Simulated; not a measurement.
**Single-point calculation of Ge₄Si₄S**

- system: Ge₄Si₄S (slab, 9 atoms in the cell)
- method: DFT, PBE, dispersion d3bj, plane waves, PAW, PAW set soft_1

The run did not end well. Figures and captions count atoms from 1; the log counts them from 0 in places.

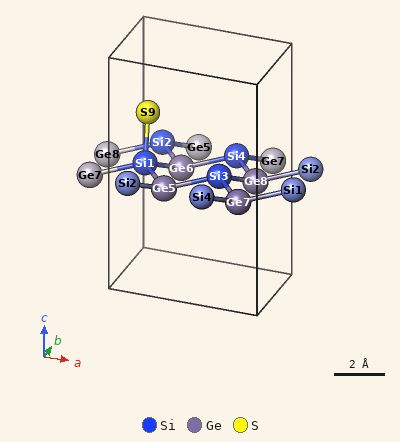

**Figure 1.** The structure (ball-and-stick view of the cell of the calculation, with the vacuum cut short, seen slightly off an axis; neighbours outside the cell are drawn fainter; atoms are numbered from 1 in the order of the input). Near neighbours in the crystal (not all of them lie inside the picture): Si has 3 Ge at 2.34 Å and 1 S at 2.05 Å; Si has 3 Ge at 2.34 Å; Ge has 3 Si at 2.34 Å; S has 1 Si at 2.05 Å.

**Input file**
```yaml
crystal:
  lattice:
    - [7.8413045371, -1.0e-10, 0.0]
    - [-3.9206522685, 6.790768928, 0.0]
    - [0.0, 0.0, 16.0880080955]
  atoms:
    - { symbol: Si, position: [0.1666666667, 0.3333333333, 0.2851818614] }
    - { symbol: Si, position: [0.1666666667, 0.8333333333, 0.2851818614] }
    - { symbol: Si, position: [0.6666666667, 0.3333333333, 0.2851818614] }
    - { symbol: Si, position: [0.6666666667, 0.8333333333, 0.2851818614] }
    - { symbol: Ge, position: [0.3333333333, 0.1666666667, 0.248632396] }
    - { symbol: Ge, position: [0.3333333333, 0.6666666667, 0.248632396] }
    - { symbol: Ge, position: [0.8333333333, 0.1666666667, 0.248632396] }
    - { symbol: Ge, position: [0.8333333333, 0.6666666667, 0.248632396] }
    - { symbol: S, position: [0.1666666667, 0.4166666667, 0.4061796552], spin: 2.0 }
basis:
  ecutwfc: "800 eV"
kpoints:
  mp_grid: { grid: [8, 8, 1] }
hamiltonian:
  xc: pbe
  pseudopotentials: { kind: paw, paw: { folder: soft_1 } }
  dispersion: d3bj
scf:
  occupations: { method: gaussian, width: 0.1 }
  algorithm: density_mixing
output:
  forces: true
  eigenvalues: true
magnetization:
  spin_polarized: true
efield:
  axis: 3
  dipole_correction: true
  ramp_width: 0.04
```

Launched with:
```bash
dft run input.yaml --threads 2 --pin off --max-ram 6144MiB --backend cpu --events-out ev --progress --plain --runs-dir out
```

**What the program printed**
```
Engine: dft, x86_64-unknown-linux-gnu
Pseudopotentials: kind: paw
Pseudopotential: Si, paw, valence charge 4, recommended cutoff 420 eV (normal), [file]
Pseudopotential: Ge, paw, valence charge 14, recommended cutoff 420 eV (normal), [file]
Pseudopotential: S, paw, valence charge 6, recommended cutoff 420 eV (normal), [file]
Functional definition: PBE
  parameter kappa = 0.804
  parameter beta = 0.06672455060314922
  exchange = pbe_x(kappa = kappa, mu = beta*pi^2/3)
  correlation = pbe_c(beta = beta)
Crystal: 9 atoms, lattice volume = 856.662 Å³
Basis set: ecut = 800 eV, 43971 PW (Γ), exchange–correlation on 150×150×300 points (8 copies of the dense FFT grid, shifted against one another)
Bands: 49, of which v1, the nominal top of the filled ones, is band 39 counted from 1 (38 counted from 0)
Symmetry: 1 space group operations
k-points: 34 of 64 (time reversal used)
Non-local potential: Si, projectors of the file, l = 0: 2, l = 1: 2, l = 2: 1
Non-local potential: Ge, projectors of the file, l = 0: 2, l = 1: 2, l = 2: 3, l = 3: 1
Non-local potential: S, projectors of the file, l = 0: 2, l = 1: 2, l = 2: 1
PAW form: soft (Blöchl's): semilocal exchange-correlation on the pseudo side does not see the compensation charge
PAW one-centre angular grid: Si, 110 points (default); XC on 64 Gauss nodes
PAW one-centre angular grid: Ge, 590 points (default); XC on 64 Gauss nodes
PAW one-centre angular grid: S, 110 points (default); XC on 64 Gauss nodes
Initial density: superposition of atomic densities (neutral atoms: chi_scale 0, normalization atom)
Starting moments: Σ|m| = 2 μB on 1 of 9 sites
Initial wavefunctions: pseudopotential atomic-orbital guess
Functional: x = pbe(κ = 0.804, μ = 0.2195149727645171), c = pbe(β = 0.06672455060314922)
SCF iter   1: F=—  HF=-20622.653742 eV  |F-HF|=—  |Δ(HF+E_count)|=         —  Δρ=1.50e-2 (↑1.05e-2 ↓1.50e-2)  dr2=5.04e0  dr2_m=5.45e-1  M=0.067 μB ∫|m|=0.596 μB  β_m=0.30  ethr=3.10e-3  p=-0.000 e·Å  D=-1.02e-9 V/Å  ΔV_dip=0.00 eV  dr2_dipole=2.65e-1  V_vac-E_F(+/−)=6.00/6.00 eV  ⟨swp⟩=14.1  Hψ=18690  notcnv=0
efield: sawtooth ramp at fractional position 0.8074 (placed from the atoms, in the widest stretch of the axis that holds none; the zero of the levels goes with the place), width 0.0400; the density the first Hamiltonian is built on has a dipole p = -0.000 e·Å; the dipole correction subtracts the counter field D = -1.02e-9 V/Å, which shifts the + side's vacuum level by +0.00 eV against the − side's; the planar-averaged density in the ramp window peaks in size at 2.6e-8 e/Å³
preconditioner: auto → LDOS  [metal: Δε(μ)=0.041 eV  Ē_g=7.572 eV  σ=0.100 eV  W_gap=0.22  n_scr=92 (ndim 8)  ℏωp=7.7 eV  f_vac=0.653  D(μ)=1.39/eV (n_scr^D=2)]
spin=Collinear: LDOS preconditioning applied to the charge; magnetization (m = ρ↑ − ρ↓) channel mixes plain (no charge-response kernel on spin).
SCF iter   2: F=—  HF=-20622.134050 eV  |F-HF|=—  |Δ(HF+E_count)|=   5.20e-1  Δρ=1.00e-2 (↑7.24e-3 ↓1.00e-2)  dr2=1.81e0  dr2_m=2.75e-1  M=0.092 μB ∫|m|=0.534 μB  β_m=0.30  ethr=3.10e-3  p=-0.119 e·Å  D=-2.50e-2 V/Å  ΔV_dip=0.40 eV  dr2_dipole=6.58e-2  V_vac-E_F(+/−)=5.79/5.39 eV  ⟨swp⟩=3.0  Hψ=4943  notcnv=0  defer=198  κ⁻¹=1.0e0(r=1)
SCF iter   3: F=—  HF=-20621.912981 eV  |F-HF|=—  |Δ(HF+E_count)|=   2.21e-1  Δρ=4.68e-3 (↑4.68e-3 ↓4.30e-3)  dr2=1.29e-1  dr2_m=1.29e-1  M=0.170 μB ∫|m|=0.541 μB  β_m=0.30  ethr=2.32e-3  p=-0.254 e·Å  D=-5.37e-2 V/Å  ΔV_dip=0.86 eV  dr2_dipole=2.49e-3  V_vac-E_F(+/−)=5.46/4.60 eV  ⟨swp⟩=3.1  Hψ=5154  notcnv=0  defer=198  κ⁻¹=1.7e-2(r=2)
SCF iter   4: F=—  HF=-20621.977957 eV  |F-HF|=—  |Δ(HF+E_count)|=   6.50e-2  Δρ=3.59e-3 (↑3.27e-3 ↓3.59e-3)  dr2=4.31e-2  dr2_m=8.28e-2  M=0.089 μB ∫|m|=0.456 μB  β_m=0.30  ethr=1.65e-4  p=-0.243 e·Å  D=-5.13e-2 V/Å  ΔV_dip=0.83 eV  dr2_dipole=3.33e-3  V_vac-E_F(+/−)=5.47/4.65 eV  ⟨swp⟩=2.0  Hψ=4894  notcnv=0  defer=198  κ⁻¹=7.4e-3(r=3)
SCF iter   5: F=—  HF=-20622.020073 eV  |F-HF|=—  |Δ(HF+E_count)|=   4.21e-2  Δρ=2.61e-3 (↑2.61e-3 ↓2.40e-3)  dr2=4.15e-3  dr2_m=4.82e-2  M=0.074 μB ∫|m|=0.411 μB  β_m=0.30  ethr=5.52e-5  p=-0.276 e·Å  D=-5.83e-2 V/Å  ΔV_dip=0.94 eV  dr2_dipole=1.24e-5  V_vac-E_F(+/−)=5.44/4.50 eV  ⟨swp⟩=2.1  Hψ=4457  notcnv=0  defer=198  κ⁻¹=1.2e-3(r=4)
SCF iter   6: F=—  HF=-20622.046589 eV  |F-HF|=—  |Δ(HF+E_count)|=   2.65e-2  Δρ=1.95e-3 (↑1.95e-3 ↓1.94e-3)  dr2=6.55e-4  dr2_m=2.95e-2  M=0.054 μB ∫|m|=0.363 μB  β_m=0.30  ethr=5.32e-6  p=-0.284 e·Å  D=-6.00e-2 V/Å  ΔV_dip=0.97 eV  dr2_dipole=2.55e-5  V_vac-E_F(+/−)=5.46/4.50 eV  ⟨swp⟩=2.0  Hψ=4463  notcnv=0  defer=198  κ⁻¹=1.7e-4(r=5)
SCF iter   7: F=—  HF=-20622.062588 eV  |F-HF|=—  |Δ(HF+E_count)|=   1.60e-2  Δρ=1.55e-3 (↑1.49e-3 ↓1.55e-3)  dr2=3.59e-4  dr2_m=1.82e-2  M=0.041 μB ∫|m|=0.324 μB  β_m=0.35  ethr=8.40e-7  p=-0.288 e·Å  D=-6.08e-2 V/Å  ΔV_dip=0.98 eV  dr2_dipole=2.95e-5  V_vac-E_F(+/−)=5.47/4.49 eV  ⟨swp⟩=2.9  Hψ=4738  notcnv=0  defer=198
Mixer restart at iter 7: flushing history
spin-set hold released at iteration 7 (site moments contracting): the magnetisation degrees of freedom join the quasi-Newton model from the next iteration; the mixer history was flushed
SCF iter   8: F=—  HF=-20622.073537 eV  |F-HF|=—  |Δ(HF+E_count)|=   1.09e-2  Δρ=1.18e-3 (↑1.12e-3 ↓1.18e-3)  dr2=3.27e-4  dr2_m=1.04e-2  M=0.031 μB ∫|m|=0.285 μB  β_m=0.65  ethr=4.60e-7  p=-0.289 e·Å  D=-6.10e-2 V/Å  ΔV_dip=0.98 eV  dr2_dipole=3.52e-5  V_vac-E_F(+/−)=5.48/4.49 eV  ⟨swp⟩=3.0  Hψ=5097  notcnv=0  defer=198
density mixer auto → msr1: a metal under ldos (density of states about μ 0.57 of a free-electron gas's, 92 screened modes)
SCF iter   9: F=—  HF=-20622.088827 eV  |F-HF|=—  |Δ(HF+E_count)|=   1.53e-2  Δρ=1.85e-4 (↑1.85e-4 ↓1.27e-4)  dr2=3.36e-4  dr2_m=1.79e-4  M=0.003 μB ∫|m|=0.151 μB  β_m=0.79  ethr=4.20e-7  p=-0.296 e·Å  D=-6.26e-2 V/Å  ΔV_dip=1.01 eV  dr2_dipole=6.47e-5  V_vac-E_F(+/−)=5.50/4.49 eV  ⟨swp⟩=4.0  Hψ=6332  notcnv=0  defer=198
SCF iter  10: F=—  HF=-20622.089176 eV  |F-HF|=—  |Δ(HF+E_count)|=   3.49e-4  Δρ=1.22e-4 (↑9.03e-5 ↓1.22e-4)  dr2=1.07e-4  dr2_m=8.54e-5  M=0.003 μB ∫|m|=0.128 μB  β_m=0.89  ethr=4.20e-7  p=-0.292 e·Å  D=-6.17e-2 V/Å  ΔV_dip=0.99 eV  dr2_dipole=2.47e-5  V_vac-E_F(+/−)=5.49/4.50 eV  ⟨swp⟩=2.0  Hψ=4553  notcnv=0  defer=198
SCF iter  11: F=—  HF=-20622.089447 eV  |F-HF|=—  |Δ(HF+E_count)|=   2.71e-4  Δρ=7.49e-5 (↑6.69e-5 ↓7.49e-5)  dr2=8.36e-5  dr2_m=3.48e-5  M=0.002 μB ∫|m|=0.097 μB  β_m=0.88  ethr=1.37e-7  p=-0.295 e·Å  D=-6.22e-2 V/Å  ΔV_dip=1.00 eV  dr2_dipole=2.00e-6  V_vac-E_F(+/−)=5.49/4.49 eV  ⟨swp⟩=3.2  Hψ=6988  notcnv=0  defer=198
SCF iter  12: F=—  HF=-20622.089606 eV  |F-HF|=—  |Δ(HF+E_count)|=   1.59e-4  Δρ=5.02e-5 (↑3.57e-5 ↓5.02e-5)  dr2=1.73e-5  dr2_m=1.37e-5  M=0.001 μB ∫|m|=0.073 μB  β_m=0.94  ethr=1.07e-7  p=-0.293 e·Å  D=-6.20e-2 V/Å  ΔV_dip=1.00 eV  dr2_dipole=1.90e-6  V_vac-E_F(+/−)=5.49/4.49 eV  ⟨swp⟩=2.0  Hψ=4544  notcnv=0  defer=198
SCF iter  13: F=—  HF=-20622.089685 eV  |F-HF|=—  |Δ(HF+E_count)|=   7.90e-5  Δρ=3.01e-5 (↑3.01e-5 ↓2.64e-5)  dr2=2.26e-5  dr2_m=5.14e-6  M=0.000 μB ∫|m|=0.048 μB  β_m=0.84  ethr=2.22e-8  p=-0.294 e·Å  D=-6.20e-2 V/Å  ΔV_dip=1.00 eV  dr2_dipole=6.44e-7  V_vac-E_F(+/−)=5.49/4.49 eV  ⟨swp⟩=3.0  Hψ=6601  notcnv=0  defer=198
SCF iter  14: F=—  HF=-20622.089715 eV  |F-HF|=—  |Δ(HF+E_count)|=   2.99e-5  Δρ=1.84e-5 (↑1.66e-5 ↓1.84e-5)  dr2=3.80e-6  dr2_m=2.19e-6  M=0.000 μB ∫|m|=0.031 μB  β_m=0.88  ethr=2.22e-8  p=-0.294 e·Å  D=-6.21e-2 V/Å  ΔV_dip=1.00 eV  dr2_dipole=5.17e-11  V_vac-E_F(+/−)=5.49/4.49 eV  ⟨swp⟩=3.5  Hψ=6752  notcnv=0  defer=198
SCF iter  15: F=—  HF=-20622.089732 eV  |F-HF|=—  |Δ(HF+E_count)|=   1.71e-5  Δρ=1.06e-5 (↑1.01e-5 ↓1.06e-5)  dr2=1.58e-6  dr2_m=7.32e-7  M=0.000 μB ∫|m|=0.017 μB  β_m=0.85  ethr=4.87e-9  p=-0.294 e·Å  D=-6.21e-2 V/Å  ΔV_dip=1.00 eV  dr2_dipole=1.60e-8  V_vac-E_F(+/−)=5.49/4.49 eV  ⟨swp⟩=3.0  Hψ=6687  notcnv=0  defer=198
SCF iter  16: F=—  HF=-20622.089739 eV  |F-HF|=—  |Δ(HF+E_count)|=   7.09e-6  Δρ=5.07e-6 (↑5.07e-6 ↓3.86e-6)  dr2=8.19e-7  dr2_m=1.14e-7  M=-0.000 μB ∫|m|=0.007 μB  β_m=0.72  ethr=2.03e-9  p=-0.294 e·Å  D=-6.21e-2 V/Å  ΔV_dip=1.00 eV  dr2_dipole=5.47e-11  V_vac-E_F(+/−)=5.49/4.49 eV  ⟨swp⟩=3.0  Hψ=6533  notcnv=0  defer=198
SCF iter  17: F=—  HF=-20622.089740 eV  |F-HF|=—  |Δ(HF+E_count)|=   1.05e-6  Δρ=1.41e-6 (↑1.31e-6 ↓1.41e-6)  dr2=4.42e-8  dr2_m=1.15e-8  M=-0.000 μB ∫|m|=0.002 μB  β_m=0.66  ethr=1.28e-10  p=-0.294 e·Å  D=-6.21e-2 V/Å  ΔV_dip=1.00 eV  dr2_dipole=1.03e-10  V_vac-E_F(+/−)=5.49/4.49 eV  ⟨swp⟩=17.5  Hψ=21352  notcnv=0
SCF iter  18: F=—  HF=-20622.089740 eV  |F-HF|=—  |Δ(HF+E_count)|=   7.44e-8  Δρ=6.78e-7 (↑6.78e-7 ↓6.51e-7)  dr2=9.46e-9  dr2_m=2.99e-9  M=-0.000 μB ∫|m|=0.001 μB  β_m=0.64  ethr=5.67e-11  p=-0.294 e·Å  D=-6.21e-2 V/Å  ΔV_dip=1.00 eV  dr2_dipole=4.32e-10  V_vac-E_F(+/−)=5.49/4.49 eV  ⟨swp⟩=5.9  Hψ=11758  notcnv=0
SCF iter  19: F=—  HF=-20622.089740 eV  |F-HF|=—  |Δ(HF+E_count)|=   1.00e-8  Δρ=3.80e-7 (↑3.80e-7 ↓3.71e-7)  dr2=2.58e-10  dr2_m=1.09e-9  M=-0.000 μB ∫|m|=0.000 μB  β_m=0.81  ethr=1.21e-11  p=-0.294 e·Å  D=-6.21e-2 V/Å  ΔV_dip=1.00 eV  dr2_dipole=1.76e-12  V_vac-E_F(+/−)=5.49/4.49 eV  ⟨swp⟩=4.2  Hψ=8419  notcnv=0
```

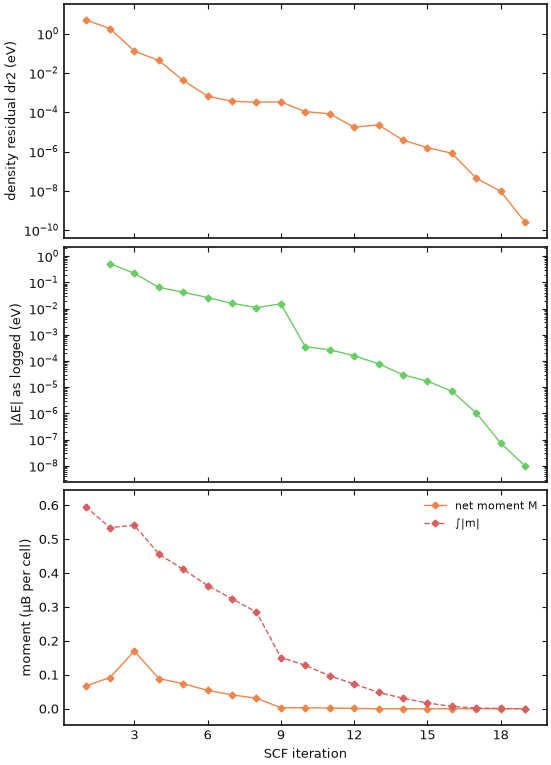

**Figure 2.** Convergence of the self-consistent field: density residual dr2, size of the energy change and magnetic moment against the SCF iteration. The run ended after 19 iterations. The net moment goes from 0.1 to 0.0 μB per cell, and ∫|m| falls to zero.

```
Error: SIGTERM received: cancelled by the caller after 19 completed SCF iterations
```

**Outcome**

- outcome: stopped at the time limit
- hardware: 2 threads of AMD EPYC (Zen 5), 32 GiB of memory available, shared host
- wall time: 2.7 min (CPU time 5.4 min)
- peak memory: 5.4 GiB

**Diagnosis**

Settings chosen away from the usual ones: scf.algorithm set to density_mixing; kpoints.mp_grid.grid set to [8, 8, 1] (from [6, 6, 1]); basis.ecutwfc set to 800 eV (from 420). The run was cut off by its time limit, so the output is incomplete.
